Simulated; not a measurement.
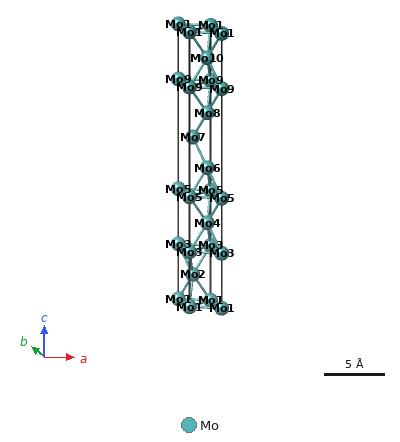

Figure 1. The structure as given in the input (ball-and-stick view of the cell of the calculation, seen slightly off an axis; atoms are numbered from 1 in the order of the input).

## Run report: Mo, single-point calculation

Mo (P6₃/mmc, 10 atoms in the cell), computed with DFT, PBEsol, plane waves, PAW, no spin polarisation.

The structure was built on a prototype by a generator; it need not be a known phase. Figures and captions count atoms from 1; the log counts them from 0 in places.

The input
```yaml
crystal:
  lattice:
    - [2.7444679685, 0.0, 0.0]
    - [-1.3722339843, 2.3767789806, 0.0]
    - [0.0, 0.0, 23.8870259916]
  atoms:
    - { symbol: Mo, position: [0.0, 0.0, 0.0001548534] }
    - { symbol: Mo, position: [0.3333333333, 0.6666666667, 0.1] }
    - { symbol: Mo, position: [0.0, 0.0, 0.1998451466] }
    - { symbol: Mo, position: [0.6666666667, 0.3333333333, 0.2995711318] }
    - { symbol: Mo, position: [0.0, 0.0, 0.4004288682] }
    - { symbol: Mo, position: [0.6666666667, 0.3333333333, 0.5001548534] }
    - { symbol: Mo, position: [0.3333333333, 0.6666666667, 0.6] }
    - { symbol: Mo, position: [0.6666666667, 0.3333333333, 0.6998451466] }
    - { symbol: Mo, position: [0.0, 0.0, 0.7995711318] }
    - { symbol: Mo, position: [0.6666666667, 0.3333333333, 0.9004288682] }
basis:
  ecutwfc: 420
  ecutrho_ratio: 12
kpoints:
  mp_grid: { grid: [18, 18, 2] }
hamiltonian:
  xc: pbesol
scf:
  occupations: { method: gaussian, width: 0.1 }
output:
  forces: true
  eigenvalues: true
  stress: true
```

Launched with:
```bash
dft run input.yaml --threads 1 --pin off --max-ram 2560MiB --backend cpu --events-out ev --progress --plain --runs-dir out
```

Log
```
Engine: dft, x86_64-unknown-linux-gnu
Pseudopotentials: kind: paw
Pseudopotential: Mo, paw, valence charge 14, recommended cutoff 420 eV (normal), Mo.paw
Functional definition: PBEsol
  exchange = pbesol_x
  correlation = pbesol_c
Crystal: 10 atoms, lattice volume = 155.815 Å³
Basis set: ecut = 420 eV, 3037 PW (Γ), exchange–correlation on 64×64×576 points (8 copies of the dense FFT grid, shifted against one another)
Bands: 84, of which v1, the nominal top of the filled ones, is band 70 counted from 1 (69 counted from 0)
Symmetry: 24 space group operations
Space group: P63/mmc (ITA 194), of the structure as read, at distance tolerance 5.4e-5 Å
k-points: 74 of 648
Non-local potential: Mo, projectors of the file, l = 0: 3, l = 1: 2, l = 2: 2, l = 3: 1
PAW form: soft (Blöchl's): semilocal exchange-correlation on the pseudo side does not see the compensation charge
PAW frozen core: Mo, regenerated for the run's functional, and the local potential with it (the file was generated under x = pbe(κ = 0.804, μ = 0.2195149727645171), c = pbe(β = 0.06672455060314922))
PAW one-centre angular grid: Mo, 590 points (default); XC on 64 Gauss nodes
Initial density: superposition of atomic densities (neutral atoms: chi_scale 0, normalization atom), corrected by the library's trained network
Initial wavefunctions: pseudopotential atomic-orbital guess
Functional: x = pbesol(κ = 0.804, μ = 0.12345679012345678), c = pbesol(β = 0.046)
SCF iter   1: F=—  HF=-48970.373284 eV  |F-HF|=—  |Δ(HF+E_count)|=         —  Δρ=6.34e-3  dr2=2.17e-1  ethr=1.77e-3  ⟨swp⟩=4.5  Hψ=20982  notcnv=0
preconditioner: auto → Kerker (q_TF=auto, 2.680 Å⁻¹)  [metal: Δε(μ)=0.003 eV  Ē_g=3.982 eV  σ=0.100 eV  W_gap=0.02  n_scr=38 (ndim 8)  ℏωp=23.0 eV  f_vac=0.000  D(μ)=12.48/eV (n_scr^D=154)]
SCF iter   2: F=—  HF=-48970.366367 eV  |F-HF|=—  |Δ(HF+E_count)|=   6.92e-3  Δρ=3.42e-3  dr2=5.80e-2  ethr=1.55e-4  ⟨swp⟩=1.0  Hψ=7178  notcnv=0
SCF iter   3: F=—  HF=-48970.363178 eV  |F-HF|=—  |Δ(HF+E_count)|=   3.19e-3  Δρ=4.98e-4  dr2=4.12e-4  ethr=4.14e-5  ⟨swp⟩=1.6  Hψ=6029  notcnv=0
SCF iter   4: F=—  HF=-48970.363086 eV  |F-HF|=—  |Δ(HF+E_count)|=   9.17e-5  Δρ=9.24e-5  dr2=1.23e-5  ethr=2.94e-7  ⟨swp⟩=2.0  Hψ=8118  notcnv=0
SCF iter   5: F=—  HF=-48970.363223 eV  |F-HF|=—  |Δ(HF+E_count)|=   1.37e-4  Δρ=1.54e-5  dr2=4.05e-7  ethr=8.78e-9  ⟨swp⟩=2.0  Hψ=8145  notcnv=0
SCF iter   6: F=-48970.363223 eV  HF=-48970.363223 eV  |F-HF|=5.32e-9  |Δ(HF+E_count)|=   3.47e-8  Δρ=2.92e-6  dr2=1.21e-8  ethr=7.14e-11  ⟨swp⟩=8.1  Hψ=22557  notcnv=0
SCF 1 converged in 6 iterations: F = -48970.363223 eV  dr2 = 1.21e-8
  greatest PAW one-centre occupation: 0.999 electrons in one spin orbital (limit 2), on the Mo atom at site 6 (counted from 0), in its partial waves of l = 0
SCF converged after 6 iterations
Free energy (F): -48970.363223 eV
Harris-Foulkes:  -48970.363223 eV  (|F-HF|=5.32e-9)
Internal energy: -48970.301051 eV  (E = F + TS)
E sigma→0 (E₀):  -48970.332137 eV
Entropy (-TS):   -0.062172 eV (-6.217 meV/atom)
Fermi energy:    20.707776 eV
--- Per-component energies (eV) ---
  E_band       = -536.321164
  E_kinetic    = 4417.890171
  E_local      = -7872.989536  (includes V_loc(G=0)·N_el)
  E_nonlocal   = 1452.077509
  E_hartree    = 2603.387624
  E_xc         = -1824.725314
  E_vxc        = -2285.688613  (∫ρ·V_xc dr)
  E_paw        = -31440.135521  (= ΣΔE_a)
  E_vpaw       = -1454.384097  (= ΣTr[D̂ρ^β])
  E_aug_tail   = -0.000001  (compensation charges beyond the density's cutoff)
  E_ewald      = -16307.898976
  E_core_change = 2.092993  (= ΣΔE_core)
  E_smearing   = -0.062172  (= −TS)
  E_closure    = -0.000000  (closes the sum)
  Σ components = -48970.363223   (vs F -48970.363223, Δ=0.00e0)
--- Forces (eV/Å), atoms counted from 1 ---
  atom   1  Mo    -0.00000000    -0.00000000     0.00070522
  atom   2  Mo    -0.00000000     0.00000000    -0.00000000
  atom   3  Mo    -0.00000000    -0.00000000    -0.00070522
  atom   4  Mo     0.00000000     0.00000000     0.00081289
  atom   5  Mo    -0.00000000    -0.00000000    -0.00081289
  atom   6  Mo     0.00000000     0.00000000     0.00070522
  atom   7  Mo     0.00000000    -0.00000000     0.00000000
  atom   8  Mo     0.00000000     0.00000000    -0.00070522
  atom   9  Mo    -0.00000000    -0.00000000     0.00081289
  atom  10  Mo     0.00000000     0.00000000    -0.00081289
  max |Σ_I F_I| component: 2.89e-18 eV/Å
--- Stress (GPa, compression-positive) ---
       -0.002616       0.000000       0.000000
        0.000000      -0.002616       0.000000
        0.000000       0.000000      -0.006387
  P = ⅓ Tr σ = -0.0039 GPa (-0.039 kbar)
--- Band table (eV; the first three rows and the last of 74) ---
  k-point 0: bands = ["-40.0163", "-40.0020", "-39.9937", "-39.9568", "-39.9418", "-39.9013", "-39.8719", "-39.8408", "-39.8285", "-39.8154", "-14.6780", "-14.5674", "-14.5649", "-14.2685", "-14.2671", "-13.9019", "-13.8701", "-13.5771", "-13.5537", "-13.4400", "-13.3585", "-13.3585", "-13.3498", "-13.3498", "-13.3429", "-13.3429", "-13.3222", "-13.3222", "-13.3056", "-13.3056", "-13.2850", "-13.2850", "-13.2545", "-13.2545", "-13.2382", "-13.2382", "-13.2289", "-13.2289", "-13.2213", "-13.2213", "13.7770", "14.1512", "14.1580", "15.0791", "15.0874", "15.8230", "15.8306", "15.8771", "15.9179", "15.9253", "18.7504", "18.8237", "18.9721", "19.0178", "19.1568", "19.2857", "19.3195", "19.9036", "19.9036", "19.9245", "19.9245", "19.9849", "19.9849", "20.0001", "20.0001", "20.1090", "20.1090", "20.1390", "20.1390", "20.2727", "20.2727", "20.3686", "20.3686", "20.3848", "20.3848", "20.4717", "20.4717", "20.7102", "20.7487", "21.5978", "22.2992", "22.2992", "22.4757", "22.4757"]
  k-point 1: bands = ["-40.0118", "-40.0118", "-39.9766", "-39.9766", "-39.9199", "-39.9199", "-39.8561", "-39.8561", "-39.8199", "-39.8199", "-14.6494", "-14.6494", "-14.4352", "-14.4352", "-14.0792", "-14.0792", "-13.7086", "-13.7086", "-13.4720", "-13.4720", "-13.3557", "-13.3557", "-13.3557", "-13.3557", "-13.3327", "-13.3327", "-13.3327", "-13.3327", "-13.2944", "-13.2944", "-13.2944", "-13.2944", "-13.2467", "-13.2467", "-13.2467", "-13.2467", "-13.2240", "-13.2240", "-13.2240", "-13.2240", "13.8742", "13.8742", "14.5818", "14.5818", "15.5398", "15.5398", "15.8908", "15.8908", "15.9268", "15.9268", "18.8395", "18.8395", "18.9173", "18.9173", "19.1136", "19.1136", "19.9112", "19.9112", "19.9112", "19.9112", "19.9685", "19.9685", "19.9988", "19.9988", "19.9988", "19.9988", "20.1164", "20.1164", "20.1164", "20.1164", "20.3114", "20.3114", "20.3114", "20.3114", "20.4416", "20.4416", "20.4416", "20.4416", "21.3520", "21.3520", "22.3562", "22.3562", "22.3562", "22.3562"]
  k-point 2: bands = ["-40.0087", "-39.9947", "-39.9863", "-39.9501", "-39.9351", "-39.8953", "-39.8659", "-39.8355", "-39.8232", "-39.8104", "-14.6639", "-14.5556", "-14.5532", "-14.2627", "-14.2615", "-13.9032", "-13.8722", "-13.5819", "-13.5592", "-13.4426", "-13.4003", "-13.3905", "-13.3837", "-13.3703", "-13.3611", "-13.3607", "-13.3542", "-13.3439", "-13.3324", "-13.3214", "-13.3157", "-13.2937", "-13.2914", "-13.2761", "-13.2674", "-13.2635", "-13.2633", "-13.2460", "-13.2366", "-13.2285", "13.8984", "14.2684", "14.2750", "15.1925", "15.2011", "15.9466", "15.9554", "15.9947", "16.0393", "16.0460", "18.7053", "18.8013", "18.9816", "19.0392", "19.1436", "19.1444", "19.1880", "19.7768", "19.8178", "19.8559", "19.9296", "20.0033", "20.0067", "20.0168", "20.0296", "20.0826", "20.1070", "20.1715", "20.2031", "20.2445", "20.2492", "20.3105", "20.3726", "20.4376", "20.4697", "20.4817", "20.5351", "20.5743", "20.6068", "21.2469", "22.1235", "22.1793", "22.3622", "22.4041"]
  k-point 73: bands = ["-39.6914", "-39.6914", "-39.6914", "-39.6914", "-39.6862", "-39.6862", "-39.6529", "-39.6529", "-39.6529", "-39.6529", "-14.3969", "-14.3969", "-14.3785", "-14.3785", "-14.3722", "-14.3722", "-14.3120", "-14.3120", "-14.3016", "-14.3016", "-14.2964", "-14.2964", "-14.2168", "-14.2168", "-14.1898", "-14.1898", "-14.1275", "-14.1275", "-14.0983", "-14.0983", "-13.8005", "-13.8005", "-13.7598", "-13.7598", "-13.7187", "-13.7187", "-13.7023", "-13.7023", "-13.6517", "-13.6517", "16.9638", "16.9638", "17.0696", "17.0696", "17.5482", "17.5482", "17.5926", "17.5926", "17.8579", "17.8579", "17.8768", "17.8768", "18.2303", "18.2303", "18.2681", "18.2681", "18.3944", "18.3944", "18.5181", "18.5181", "19.3201", "19.3201", "19.4524", "19.4524", "19.5151", "19.5151", "19.5152", "19.5152", "19.5804", "19.5804", "21.0302", "21.0302", "21.1327", "21.1327", "21.4113", "21.4113", "22.1377", "22.1377", "22.5000", "22.5000", "23.6933", "23.6933", "23.8172", "23.8172"]
```

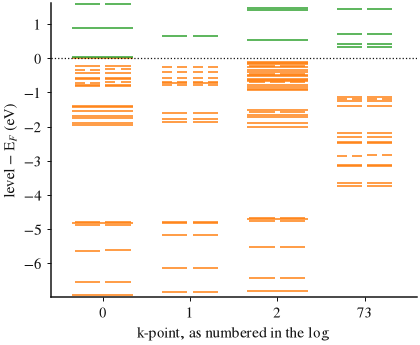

Figure 2. Kohn–Sham levels near the Fermi level (dotted) at the few k-points that the log prints; levels within 0.02 eV of each other stand side by side. The system is metallic on the full mesh.

Results in brief

- outcome: converged
- space group (tolerance 0.01 Å): P6₃/mmc (194)
- electrons treated: 140
- free energy: −48970.3632 eV
- Fermi energy: 20.708 eV
- gap on the k-point mesh: none (metallic)
- pressure: 0.00 GPa
- largest force (length of the vector): 0.001 eV/Å
- hardware: 1 thread of AMD EPYC (Zen 3), 192 GiB of memory available, shared host
- wall time: 31 s
- peak memory: 1.1 GiB

Notes

Settings chosen away from the usual ones: basis.ecutrho_ratio set to 12.
